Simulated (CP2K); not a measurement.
# 2-formylimidazole: C 1s absorption

The C K edge of one free molecule of 2-formylimidazole (C₄H₄N₂O), computed by linear-response time-dependent DFT in CP2K (PBE with 45 % exact exchange, aug-cc-pVDZ basis) at a relaxed geometry; the core level is corrected by the GW2X method. Each line is drawn as a Gaussian of 0.6 eV full width. Dashed lines mark the ionisation thresholds.

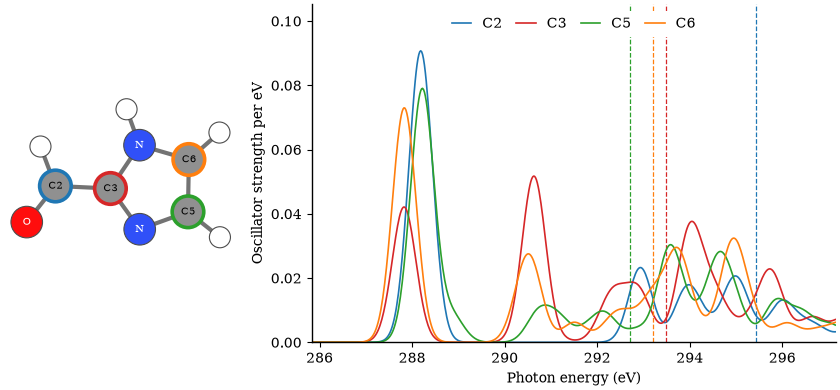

The first maxima lie at 287.8 eV for C3 (bonded to C and two N), 287.8 eV for C6 (bonded to C, N and H), 288.2 eV for C2 (bonded to C, O and H) and 288.2 eV for C5 (bonded to C, N and H). The level of C2 is the deepest: its ionisation energy, 295.4 eV, exceeds that of C5 by 2.7 eV. C 1s lines computed in this way lie anywhere from about right to 2.5 eV too high, depending on the molecule; vibrations are left out. Past the threshold the finite basis replaces the continuum by separate lines, which shouldn't be read one by one.

Measured cost: 37 s on 2 threads of Arm Neoverse V2, shared host (CP2K, core-level spectrum, PBEh(45%), all-electron, C4H4N2O, 11 atoms, basis aug-cc-pVDZ).
